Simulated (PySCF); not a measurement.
**CH$_{9}$As$_{3}$NiO (Ni(AsH3)3(CO)): density, localisation and related maps**

Input file:

```
{"job": {"kind": "uv", "xc": "B3LYP", "basis": "def2-SVPD", "ip": false, "nstates": 15}, "charge": 0, "multiplicity": 1}
Ni    -0.237635    -0.410197    -0.205646
As    -0.193937    -0.513046     2.051399
H      0.477589    -1.673159     2.771751
H     -1.481830    -0.607540     2.856385
H      0.421553     0.546577     2.959808
As     1.907614    -0.258339    -0.897408
H      2.887527     0.849201    -0.522627
H      2.246886    -0.204444    -2.379826
H      2.892907    -1.378004    -0.594941
As    -1.294012     1.513315    -0.747564
H     -2.749146     1.735348    -0.362058
H     -1.503353     1.893063    -2.206378
H     -0.857642     2.915051    -0.333958
C     -1.020565    -1.787715    -0.927483
O     -1.528736    -2.696222    -1.417452
```

Launched as:

```sh
OMP_NUM_THREADS=1 python probes_run.py task.json out
```

Geometry: PBE0-D3(BJ)/def2-SVP.

All numbers below come from B3LYP/def2-SVPD, SCF density, gas phase in PySCF.

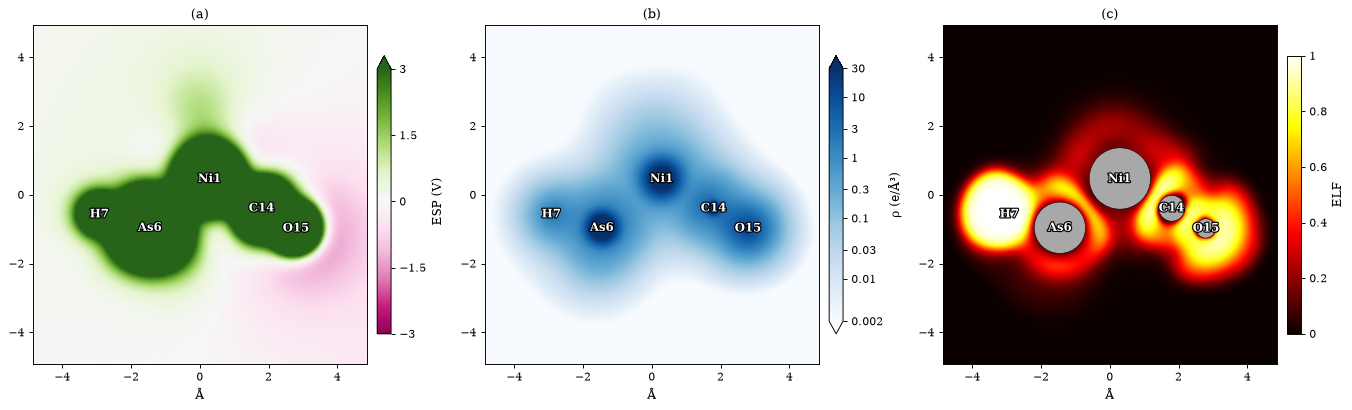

Figure 1. (a) molecular electrostatic potential; (b) total electron density; (c) electron localisation function on the plane of atoms Ni1, As6 and H7. Grey discs cover the atomic cores in the ELF map.

**What do the fields say about this system?**

Atoms in the plane: Ni, As, H, C and O. C–O (1.15 Å): ρ at the midpoint is about 3.9 e/Å³; the ELF peaks at about 0.85 between the atoms (a multiple bond). C–Ni (1.74 Å): the density is about 1.1 e/Å³ at the midpoint; the ELF peaks at about 0.85 in the valence shell of C, 0.6 Å from its nucleus, and is about 0.20 at the midpoint. Ni–As (2.26 Å): ρ is about 0.57 e/Å³ halfway; the ELF peaks at about 0.65 between the atoms. As–H (1.53 Å): ρ is about 1.1 e/Å³ halfway; the ELF climbs to about 1 towards the hydrogen, as it does in any bond to H. The ELF also peaks beside O15, away from the bonds: lone-pair regions. In this plane, outside the dense part of the molecule, the potential is most negative (−1.3 V) near O15.

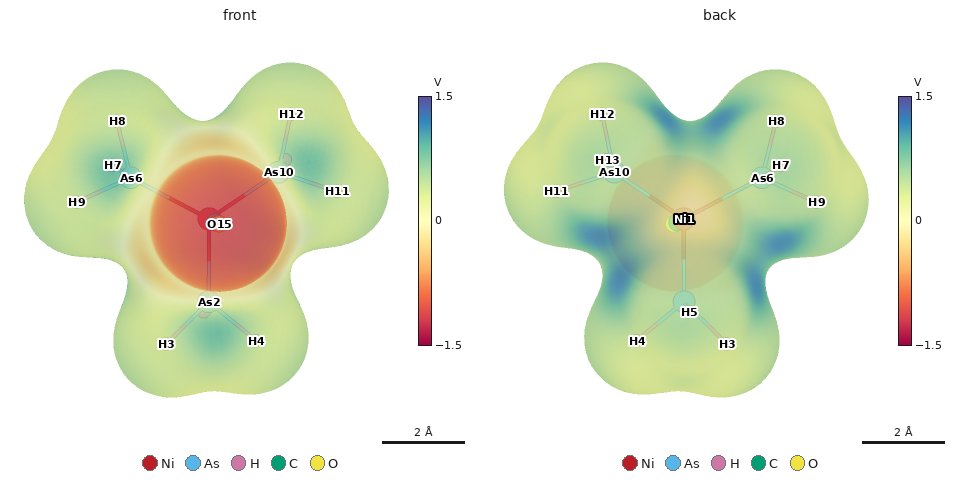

Figure 2. The electrostatic potential painted on the density surface at 0.002 e/bohr³, seen from the front and from behind; red is negative and blue positive.

**Describe the electrostatic potential map.**

The most negative region (about −1.2 V, or −28 kcal/mol for a unit charge) lies over O15, the most positive (about +1.2 V, or +28 kcal/mol for a unit charge) over As2, As6 and As10. O15 is a likely acceptor of a hydrogen bond.

The TDDFT B3LYP/def2-SVPD run behind this (15 atoms in its input) took 2.5 min (wall time) on one thread of Arm Neoverse V1, with a peak memory of 1.4 GiB. The host was shared with other jobs.
